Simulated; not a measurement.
# Molecular dynamics, with input and output: CH4O2Si (part 1 of 3)

System: CH4O2Si.
Method: RKS B3LYP/def2-SVP.

It belongs to a series of runs on one base structure; here: dynamics from the highest image of the converged band. Figures and captions count atoms from 1; the log counts them from 0 in places.

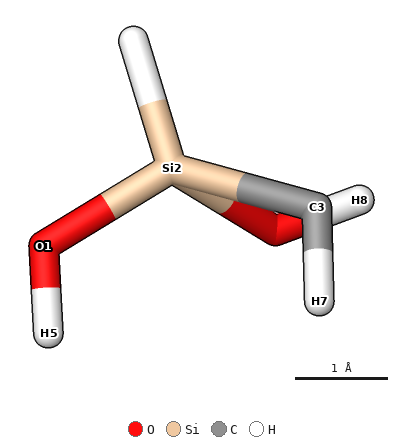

*The structure as given in the input (stick view, seen at a tilt; atoms are numbered from 1 in the order of the input).*

Bond lengths as drawn: C–H 1.11 Å, C–Si 1.83 Å, H–O 0.97 to 1.14 Å, H–Si 1.47 Å and O–Si 1.65 to 1.71 Å.

Key numbers:

| quantity | value |
| --- | --- |
| outcome | finished |
| mean temperature over the second half | 1922 K |
| trajectory | 200 steps, 100 fs |
| ensemble | nve |
| temperature in the input | 300.0 K |
| time step | 0.5 fs |
| potential energy (last step) | −13067.2342 eV |
| mean-field energy (last step) | −13067.2342 eV |
| largest force (length of the vector) (last step) | 3.473 eV/Å |
| hardware | 1 thread of Arm Neoverse V1, 24 GiB of memory available, shared host |
| wall time | 8.1 min |
| peak memory | 0.14 GiB |

Notes:

So short a trajectory is not equilibrated.

Input file:
```yaml
crystal:
  periodic: [false, false, false]
  atoms:
    - { symbol: O, position_ang: [-1.258308, 1.170383, -0.650671] }
    - { symbol: Si, position_ang: [0.007531, 0.616604, 0.25244] }
    - { symbol: C, position_ang: [0.246429, -1.114304, 0.809305] }
    - { symbol: O, position_ang: [1.186218, -0.225543, -0.661145] }
    - { symbol: H, position_ang: [-1.675998, 0.567834, -1.278295] }
    - { symbol: H, position_ang: [0.446558, 1.778662, 1.042175] }
    - { symbol: H, position_ang: [-0.416852, -1.843818, 0.305933] }
    - { symbol: H, position_ang: [1.464421, -0.949819, 0.180267] }
basis:
  gaussian: { orbitals: def2-SVP }
hamiltonian:
  xc: b3lyp
md:
  timestep: 0.5
  n_steps: 200
  ensemble: nve
  temperature: 300.0
  initial_velocities: maxwell_boltzmann
  seed: 3891
```

Launched with:
```bash
dft run input.yaml --threads 1 --pin off --max-ram 2048MiB --backend cpu --events-out ev --progress --plain --runs-dir out
```

The program's output:
```
Engine: dft, aarch64-unknown-linux-gnu
Functional definition: B3LYP
  parameter a0 = 0.2
  parameter ax = 0.72
  parameter ac = 0.81
  exchange = (1 - a0 - ax)*slater_x + ax*b88_x + a0*exact_x
  correlation = (1 - ac)*vwn_rpa_c + ac*lyp_c
835 factors; integrals over basis functions are off by at most 3.2e-4 eV
mean field evaluation 1: about -13058.0206 eV, gradient 6.3e1 eV
mean field evaluation 2: about -13044.8876 eV, gradient 1.0e2 eV
mean field evaluation 4: about -13065.2108 eV, gradient 7.2e0 eV
mean field evaluation 8: about -13065.3173 eV, gradient 4.5e-1 eV
mean field evaluation 16: about -13065.3179 eV, gradient 8.7e-5 eV
mean field -13065.31786781 eV, -480.1415756515 hartree, gradient 8.7e-5 eV, S^2 0.000000; 0 other end points of the search recorded, 0 dependent functions left out
the calculation of the forces begins
reference -13065.31807386 eV, -480.1415832237 hartree; 20, 20 occupied and 60, 60 virtual orbitals, 835 factors
md step     0: t =     0.00 fs  T =   300.0 K  F+E_penalty+E_count = -13065.31786781 eV  E_kin = 0.232668 eV  conserved = -13065.08519981 eV  (26 SCF iters)
these checks for a lower state are left out or cut short: starts, cluster_reference, orbital_swaps, neighbouring_geometries, increment
835 factors; integrals over basis functions are off by at most 3.2e-4 eV
mean field -13065.31260942 eV, -480.1413824093 hartree, gradient 4.2e-5 eV, S^2 0.000000; 0 other end points of the search recorded, 0 dependent functions left out
the calculation of the forces begins
reference -13065.31281524 eV, -480.1413899730 hartree; 20, 20 occupied and 60, 60 virtual orbitals, 835 factors
md step     1: t =     0.50 fs  T =   293.3 K  F+E_penalty+E_count = -13065.31260942 eV  E_kin = 0.227493 eV  conserved = -13065.08511632 eV  (27 SCF iters)
[... from here on the SCF iterations and repeated set-up lines of each step are left out, up to the last step ...]
md step     2: t =     1.00 fs  T =   275.7 K  F+E_penalty+E_count = -13065.29858647 eV  E_kin = 0.213785 eV  conserved = -13065.08480128 eV  (27 SCF iters)
md step     3: t =     1.50 fs  T =   253.2 K  F+E_penalty+E_count = -13065.28080180 eV  E_kin = 0.196390 eV  conserved = -13065.08441198 eV  (28 SCF iters)
md step     4: t =     2.00 fs  T =   233.5 K  F+E_penalty+E_count = -13065.26529326 eV  E_kin = 0.181114 eV  conserved = -13065.08417911 eV  (28 SCF iters)
md step     5: t =     2.50 fs  T =   221.1 K  F+E_penalty+E_count = -13065.25567284 eV  E_kin = 0.171440 eV  conserved = -13065.08423265 eV  (28 SCF iters)
md step     6: t =     3.00 fs  T =   215.0 K  F+E_penalty+E_count = -13065.25120198 eV  E_kin = 0.166709 eV  conserved = -13065.08449313 eV  (29 SCF iters)
md step     7: t =     3.50 fs  T =   210.4 K  F+E_penalty+E_count = -13065.24794319 eV  E_kin = 0.163191 eV  conserved = -13065.08475239 eV  (28 SCF iters)
md step     8: t =     4.00 fs  T =   202.4 K  F+E_penalty+E_count = -13065.24185175 eV  E_kin = 0.157005 eV  conserved = -13065.08484716 eV  (30 SCF iters)
md step     9: t =     4.50 fs  T =   189.0 K  F+E_penalty+E_count = -13065.23129702 eV  E_kin = 0.146546 eV  conserved = -13065.08475109 eV  (30 SCF iters)
md step    10: t =     5.00 fs  T =   171.5 K  F+E_penalty+E_count = -13065.21758081 eV  E_kin = 0.133037 eV  conserved = -13065.08454353 eV  (30 SCF iters)
md step    11: t =     5.50 fs  T =   154.0 K  F+E_penalty+E_count = -13065.20380564 eV  E_kin = 0.119473 eV  conserved = -13065.08433258 eV  (29 SCF iters)
md step    12: t =     6.00 fs  T =   140.6 K  F+E_penalty+E_count = -13065.19321247 eV  E_kin = 0.109011 eV  conserved = -13065.08420105 eV  (30 SCF iters)
md step    13: t =     6.50 fs  T =   133.7 K  F+E_penalty+E_count = -13065.18784489 eV  E_kin = 0.103656 eV  conserved = -13065.08418935 eV  (29 SCF iters)
md step    14: t =     7.00 fs  T =   133.6 K  F+E_penalty+E_count = -13065.18787299 eV  E_kin = 0.103577 eV  conserved = -13065.08429587 eV  (30 SCF iters)
md step    15: t =     7.50 fs  T =   138.1 K  F+E_penalty+E_count = -13065.19161411 eV  E_kin = 0.107135 eV  conserved = -13065.08447881 eV  (30 SCF iters)
md step    16: t =     8.00 fs  T =   143.9 K  F+E_penalty+E_count = -13065.19622891 eV  E_kin = 0.111573 eV  conserved = -13065.08465600 eV  (29 SCF iters)
md step    17: t =     8.50 fs  T =   147.4 K  F+E_penalty+E_count = -13065.19905850 eV  E_kin = 0.114342 eV  conserved = -13065.08471672 eV  (29 SCF iters)
md step    18: t =     9.00 fs  T =   148.0 K  F+E_penalty+E_count = -13065.19936159 eV  E_kin = 0.114797 eV  conserved = -13065.08456473 eV  (28 SCF iters)
md step    19: t =     9.50 fs  T =   149.0 K  F+E_penalty+E_count = -13065.19973515 eV  E_kin = 0.115542 eV  conserved = -13065.08419347 eV  (28 SCF iters)
md step    20: t =    10.00 fs  T =   157.7 K  F+E_penalty+E_count = -13065.20608552 eV  E_kin = 0.122343 eV  conserved = -13065.08374227 eV  (28 SCF iters)
md step    21: t =    10.50 fs  T =   183.1 K  F+E_penalty+E_count = -13065.22544363 eV  E_kin = 0.142007 eV  conserved = -13065.08343699 eV  (29 SCF iters)
md step    22: t =    11.00 fs  T =   231.0 K  F+E_penalty+E_count = -13065.26259069 eV  E_kin = 0.179170 eV  conserved = -13065.08342049 eV  (29 SCF iters)
md step    23: t =    11.50 fs  T =   302.2 K  F+E_penalty+E_count = -13065.31797793 eV  E_kin = 0.234347 eV  conserved = -13065.08363091 eV  (29 SCF iters)
md step    24: t =    12.00 fs  T =   393.0 K  F+E_penalty+E_count = -13065.38866238 eV  E_kin = 0.304790 eV  conserved = -13065.08387252 eV  (28 SCF iters)
md step    25: t =    12.50 fs  T =   499.3 K  F+E_penalty+E_count = -13065.47124842 eV  E_kin = 0.387248 eV  conserved = -13065.08400009 eV  (29 SCF iters)
md step    26: t =    13.00 fs  T =   619.1 K  F+E_penalty+E_count = -13065.56418930 eV  E_kin = 0.480171 eV  conserved = -13065.08401829 eV  (29 SCF iters)
md step    27: t =    13.50 fs  T =   752.8 K  F+E_penalty+E_count = -13065.66789570 eV  E_kin = 0.583863 eV  conserved = -13065.08403281 eV  (29 SCF iters)
md step    28: t =    14.00 fs  T =   901.4 K  F+E_penalty+E_count = -13065.78323766 eV  E_kin = 0.699107 eV  conserved = -13065.08413023 eV  (29 SCF iters)
md step    29: t =    14.50 fs  T =  1064.8 K  F+E_penalty+E_count = -13065.91013333 eV  E_kin = 0.825842 eV  conserved = -13065.08429164 eV  (29 SCF iters)
md step    30: t =    15.00 fs  T =  1241.8 K  F+E_penalty+E_count = -13066.04749372 eV  E_kin = 0.963081 eV  conserved = -13065.08441317 eV  (29 SCF iters)
md step    31: t =    15.50 fs  T =  1431.0 K  F+E_penalty+E_count = -13066.19427241 eV  E_kin = 1.109810 eV  conserved = -13065.08446281 eV  (28 SCF iters)
md step    32: t =    16.00 fs  T =  1631.1 K  F+E_penalty+E_count = -13066.34965089 eV  E_kin = 1.265018 eV  conserved = -13065.08463291 eV  (27 SCF iters)
md step    33: t =    16.50 fs  T =  1837.7 K  F+E_penalty+E_count = -13066.51050956 eV  E_kin = 1.425245 eV  conserved = -13065.08526476 eV  (26 SCF iters)
md step    34: t =    17.00 fs  T =  2038.6 K  F+E_penalty+E_count = -13066.66748602 eV  E_kin = 1.581029 eV  conserved = -13065.08645670 eV  (28 SCF iters)
md step    35: t =    17.50 fs  T =  2213.5 K  F+E_penalty+E_count = -13066.80450611 eV  E_kin = 1.716696 eV  conserved = -13065.08781029 eV  (26 SCF iters)
md step    36: t =    18.00 fs  T =  2341.4 K  F+E_penalty+E_count = -13066.90461619 eV  E_kin = 1.815912 eV  conserved = -13065.08870451 eV  (27 SCF iters)
md step    37: t =    18.50 fs  T =  2410.3 K  F+E_penalty+E_count = -13066.95816278 eV  E_kin = 1.869323 eV  conserved = -13065.08883938 eV  (27 SCF iters)
md step    38: t =    19.00 fs  T =  2421.4 K  F+E_penalty+E_count = -13066.96633728 eV  E_kin = 1.877929 eV  conserved = -13065.08840785 eV  (28 SCF iters)
md step    39: t =    19.50 fs  T =  2385.6 K  F+E_penalty+E_count = -13066.93797892 eV  E_kin = 1.850167 eV  conserved = -13065.08781196 eV  (26 SCF iters)
md step    40: t =    20.00 fs  T =  2316.3 K  F+E_penalty+E_count = -13066.88371368 eV  E_kin = 1.796422 eV  conserved = -13065.08729199 eV  (27 SCF iters)
md step    41: t =    20.50 fs  T =  2225.0 K  F+E_penalty+E_count = -13066.81249640 eV  E_kin = 1.725653 eV  conserved = -13065.08684297 eV  (27 SCF iters)
md step    42: t =    21.00 fs  T =  2121.6 K  F+E_penalty+E_count = -13066.73177876 eV  E_kin = 1.645414 eV  conserved = -13065.08636485 eV  (27 SCF iters)
md step    43: t =    21.50 fs  T =  2015.7 K  F+E_penalty+E_count = -13066.64913541 eV  E_kin = 1.563318 eV  conserved = -13065.08581764 eV  (27 SCF iters)
md step    44: t =    22.00 fs  T =  1918.3 K  F+E_penalty+E_count = -13066.57304328 eV  E_kin = 1.487791 eV  conserved = -13065.08525209 eV  (27 SCF iters)
md step    45: t =    22.50 fs  T =  1840.6 K  F+E_penalty+E_count = -13066.51223857 eV  E_kin = 1.427476 eV  conserved = -13065.08476211 eV  (27 SCF iters)
md step    46: t =    23.00 fs  T =  1792.1 K  F+E_penalty+E_count = -13066.47431324 eV  E_kin = 1.389879 eV  conserved = -13065.08443426 eV  (31 SCF iters)
md step    47: t =    23.50 fs  T =  1779.4 K  F+E_penalty+E_count = -13066.46434190 eV  E_kin = 1.380016 eV  conserved = -13065.08432563 eV  (30 SCF iters)
md step    48: t =    24.00 fs  T =  1804.5 K  F+E_penalty+E_count = -13066.48394691 eV  E_kin = 1.399488 eV  conserved = -13065.08445894 eV  (30 SCF iters)
md step    49: t =    24.50 fs  T =  1864.6 K  F+E_penalty+E_count = -13066.53092167 eV  E_kin = 1.446100 eV  conserved = -13065.08482203 eV  (30 SCF iters)
md step    50: t =    25.00 fs  T =  1952.2 K  F+E_penalty+E_count = -13066.59944402 eV  E_kin = 1.514081 eV  conserved = -13065.08536340 eV  (30 SCF iters)
md step    51: t =    25.50 fs  T =  2056.5 K  F+E_penalty+E_count = -13066.68091584 eV  E_kin = 1.594921 eV  conserved = -13065.08599483 eV  (30 SCF iters)
md step    52: t =    26.00 fs  T =  2164.6 K  F+E_penalty+E_count = -13066.76536247 eV  E_kin = 1.678752 eV  conserved = -13065.08661066 eV  (31 SCF iters)
md step    53: t =    26.50 fs  T =  2264.0 K  F+E_penalty+E_count = -13066.84302165 eV  E_kin = 1.755888 eV  conserved = -13065.08713329 eV  (30 SCF iters)
md step    54: t =    27.00 fs  T =  2343.9 K  F+E_penalty+E_count = -13066.90542161 eV  E_kin = 1.817873 eV  conserved = -13065.08754844 eV  (31 SCF iters)
md step    55: t =    27.50 fs  T =  2395.2 K  F+E_penalty+E_count = -13066.94548590 eV  E_kin = 1.857623 eV  conserved = -13065.08786272 eV  (29 SCF iters)
md step    56: t =    28.00 fs  T =  2410.3 K  F+E_penalty+E_count = -13066.95735523 eV  E_kin = 1.869370 eV  conserved = -13065.08798524 eV  (26 SCF iters)
md step    57: t =    28.50 fs  T =  2385.3 K  F+E_penalty+E_count = -13066.93766334 eV  E_kin = 1.849972 eV  conserved = -13065.08769086 eV  (26 SCF iters)
md step    58: t =    29.00 fs  T =  2323.4 K  F+E_penalty+E_count = -13066.88874816 eV  E_kin = 1.801908 eV  conserved = -13065.08684021 eV  (26 SCF iters)
md step    59: t =    29.50 fs  T =  2237.1 K  F+E_penalty+E_count = -13066.82070105 eV  E_kin = 1.734992 eV  conserved = -13065.08570861 eV  (26 SCF iters)
md step    60: t =    30.00 fs  T =  2144.2 K  F+E_penalty+E_count = -13066.74786577 eV  E_kin = 1.662939 eV  conserved = -13065.08492675 eV  (26 SCF iters)
md step    61: t =    30.50 fs  T =  2057.3 K  F+E_penalty+E_count = -13066.68052137 eV  E_kin = 1.595593 eV  conserved = -13065.08492799 eV  (26 SCF iters)
md step    62: t =    31.00 fs  T =  1977.2 K  F+E_penalty+E_count = -13066.61896535 eV  E_kin = 1.533441 eV  conserved = -13065.08552450 eV  (26 SCF iters)
md step    63: t =    31.50 fs  T =  1894.8 K  F+E_penalty+E_count = -13066.55568560 eV  E_kin = 1.469545 eV  conserved = -13065.08614082 eV  (27 SCF iters)
md step    64: t =    32.00 fs  T =  1800.7 K  F+E_penalty+E_count = -13066.48287011 eV  E_kin = 1.396516 eV  conserved = -13065.08635441 eV  (27 SCF iters)
md step    65: t =    32.50 fs  T =  1691.8 K  F+E_penalty+E_count = -13066.39819745 eV  E_kin = 1.312070 eV  conserved = -13065.08612742 eV  (27 SCF iters)
md step    66: t =    33.00 fs  T =  1572.9 K  F+E_penalty+E_count = -13066.30553983 eV  E_kin = 1.219883 eV  conserved = -13065.08565726 eV  (27 SCF iters)
md step    67: t =    33.50 fs  T =  1453.4 K  F+E_penalty+E_count = -13066.21232053 eV  E_kin = 1.127173 eV  conserved = -13065.08514725 eV  (27 SCF iters)
md step    68: t =    34.00 fs  T =  1343.5 K  F+E_penalty+E_count = -13066.12666545 eV  E_kin = 1.041977 eV  conserved = -13065.08468809 eV  (26 SCF iters)
md step    69: t =    34.50 fs  T =  1253.1 K  F+E_penalty+E_count = -13066.05609534 eV  E_kin = 0.971833 eV  conserved = -13065.08426264 eV  (26 SCF iters)
md step    70: t =    35.00 fs  T =  1191.2 K  F+E_penalty+E_count = -13066.00771383 eV  E_kin = 0.923884 eV  conserved = -13065.08383027 eV  (26 SCF iters)
md step    71: t =    35.50 fs  T =  1167.2 K  F+E_penalty+E_count = -13065.98866824 eV  E_kin = 0.905239 eV  conserved = -13065.08342914 eV  (26 SCF iters)
md step    72: t =    36.00 fs  T =  1189.0 K  F+E_penalty+E_count = -13066.00539992 eV  E_kin = 0.922179 eV  conserved = -13065.08322101 eV  (27 SCF iters)
md step    73: t =    36.50 fs  T =  1260.7 K  F+E_penalty+E_count = -13066.06114671 eV  E_kin = 0.977743 eV  conserved = -13065.08340349 eV  (26 SCF iters)
md step    74: t =    37.00 fs  T =  1378.4 K  F+E_penalty+E_count = -13066.15306142 eV  E_kin = 1.069024 eV  conserved = -13065.08403728 eV  (27 SCF iters)
md step    75: t =    37.50 fs  T =  1529.9 K  F+E_penalty+E_count = -13066.27146421 eV  E_kin = 1.186517 eV  conserved = -13065.08494692 eV  (26 SCF iters)
md step    76: t =    38.00 fs  T =  1697.9 K  F+E_penalty+E_count = -13066.40262794 eV  E_kin = 1.316841 eV  conserved = -13065.08578720 eV  (26 SCF iters)
md step    77: t =    38.50 fs  T =  1866.9 K  F+E_penalty+E_count = -13066.53408054 eV  E_kin = 1.447877 eV  conserved = -13065.08620313 eV  (26 SCF iters)
md step    78: t =    39.00 fs  T =  2029.5 K  F+E_penalty+E_count = -13066.65996259 eV  E_kin = 1.573965 eV  conserved = -13065.08599782 eV  (26 SCF iters)
md step    79: t =    39.50 fs  T =  2189.9 K  F+E_penalty+E_count = -13066.78372867 eV  E_kin = 1.698394 eV  conserved = -13065.08533479 eV  (26 SCF iters)
md step    80: t =    40.00 fs  T =  2360.2 K  F+E_penalty+E_count = -13066.91534607 eV  E_kin = 1.830485 eV  conserved = -13065.08486109 eV  (26 SCF iters)
md step    81: t =    40.50 fs  T =  2548.4 K  F+E_penalty+E_count = -13067.06181871 eV  E_kin = 1.976412 eV  conserved = -13065.08540693 eV  (26 SCF iters)
md step    82: t =    41.00 fs  T =  2744.5 K  F+E_penalty+E_count = -13067.21579401 eV  E_kin = 2.128561 eV  conserved = -13065.08723295 eV  (26 SCF iters)
md step    83: t =    41.50 fs  T =  2917.5 K  F+E_penalty+E_count = -13067.35233865 eV  E_kin = 2.262713 eV  conserved = -13065.08962593 eV  (26 SCF iters)
md step    84: t =    42.00 fs  T =  3026.6 K  F+E_penalty+E_count = -13067.43877582 eV  E_kin = 2.347317 eV  conserved = -13065.09145894 eV  (26 SCF iters)
md step    85: t =    42.50 fs  T =  3040.4 K  F+E_penalty+E_count = -13067.45008063 eV  E_kin = 2.358037 eV  conserved = -13065.09204375 eV  (26 SCF iters)
md step    86: t =    43.00 fs  T =  2949.1 K  F+E_penalty+E_count = -13067.37856120 eV  E_kin = 2.287176 eV  conserved = -13065.09138491 eV  (26 SCF iters)
```
